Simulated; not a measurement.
Ge₂H₆O (SMILES [GeH3][O][GeH3])

```yaml
atoms:
  - { symbol: Ge, position_ang: [-0.7049, 1.0736, -0.9275] }
  - { symbol: O, position_ang: [0.7338, 0.2115, -0.3516] }
  - { symbol: Ge, position_ang: [0.8081, -1.0588, 0.8834] }
  - { symbol: H, position_ang: [-1.6976, 0.0596, -1.5293] }
  - { symbol: H, position_ang: [-0.2016, 2.0577, -1.9901] }
  - { symbol: H, position_ang: [-1.3608, 1.8136, 0.2547] }
  - { symbol: H, position_ang: [2.2868, -1.4504, 0.9880] }
  - { symbol: H, position_ang: [-0.0568, -2.2536, 0.4358] }
  - { symbol: H, position_ang: [0.2813, -0.4998, 2.2196] }
```

Geometry: PBE0-D4/def2-TZVP.

Level of theory: isolated molecule in a Gaussian basis; Kohn-Sham density functional theory, functional B2PLYP.

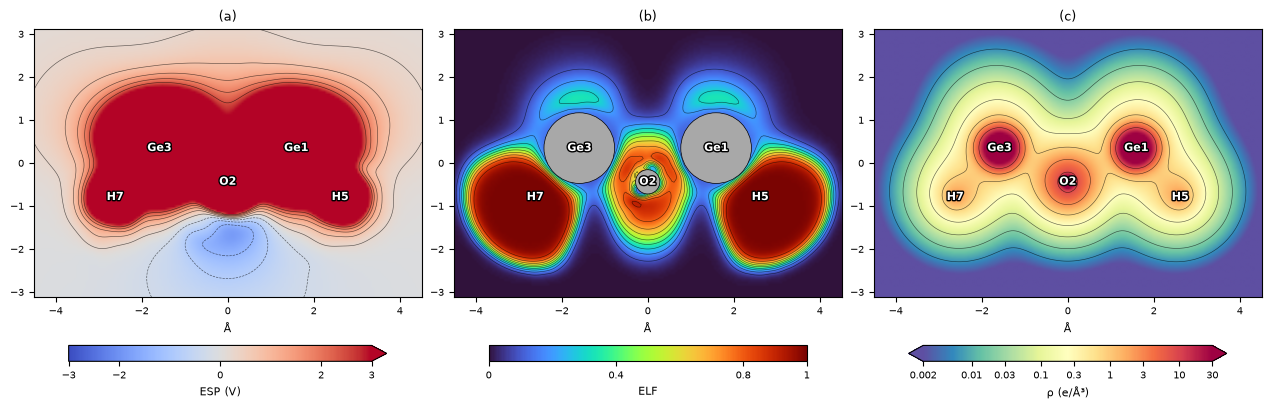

Figure 1. (a) electrostatic potential; (b) ELF; (c) electron density on the plane of atoms Ge1, O2 and Ge3. Grey discs cover the atomic cores in the ELF map.

**Read the bonding off the picture.**

The plane passes through Ge, O and H nuclei. Ge–O (1.77 Å): the density is about 0.99 e/Å³ at the midpoint; the ELF peaks at about 0.85 in the valence shell of O, 0.6 Å from its nucleus, and is about 0.35 at the midpoint. Ge–H (1.53 Å): ρ at the midpoint is about 1.1 e/Å³; the ELF climbs to about 1 towards the hydrogen. The ELF also peaks beside O2, away from the bonds: lone-pair regions. In this plane, outside the dense part of the molecule, the potential is most negative (−1.8 V) near O2.

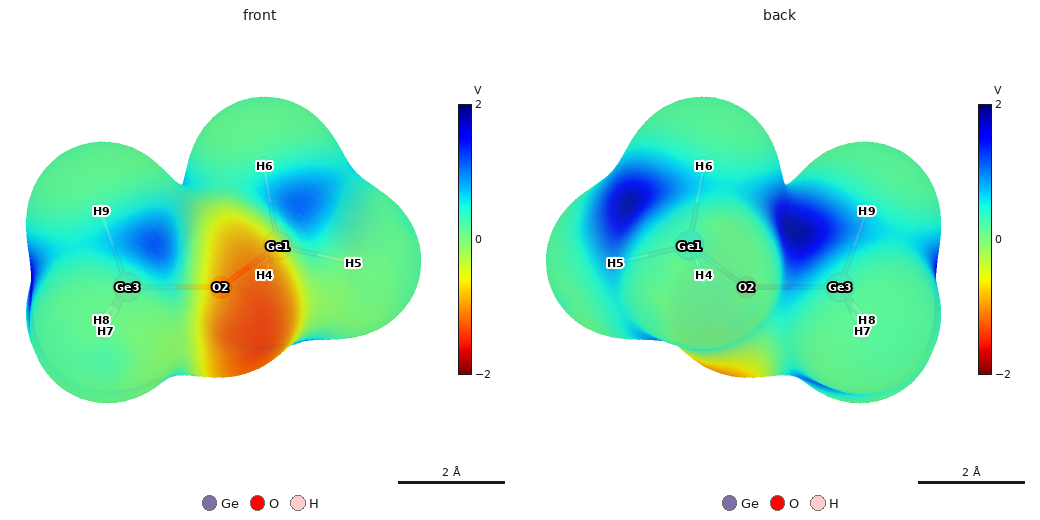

Figure 2. The electrostatic potential painted on the density surface at 0.002 e/bohr³, seen from the front and from behind; the colour scale runs from red (negative) to blue (positive).

**Which sites attract a positive test charge, and which a negative one?**

A positive charge is drawn to the negative regions and a negative charge to the positive ones. The most negative region (about −1.4 V) lies over O2, the most positive (about +1.8 V) over Ge1 and Ge3. O2 is a likely acceptor of a hydrogen bond.

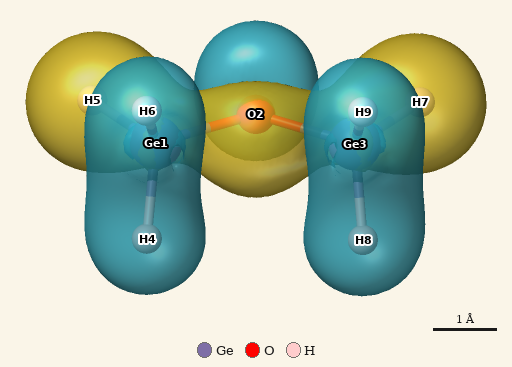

Figure 3. The HOMO−1 at ±0.06 Å⁻³ᐟ² (yellow and cyan are the two phases), seen at an oblique angle.

**Where does this orbital lie, and at what energy?**

It lies mainly on O2 (about 40 %), Ge1 (about 15 %), Ge3 (about 15 %), H5 (about 10 %) and H7 (about 10 %). Its energy is −9.93 eV.

Time and hardware: the run behind this (9 atoms in its input) took 17 s (wall time) on one thread of Arm Neoverse V1. The command was `dft run molecule.yaml --threads 1 --pin off --max-ram 2610MiB --events-out events.jsonl --progress --plain --runs-dir runs`. The host was shared, so the time is rough. The program was a development build.
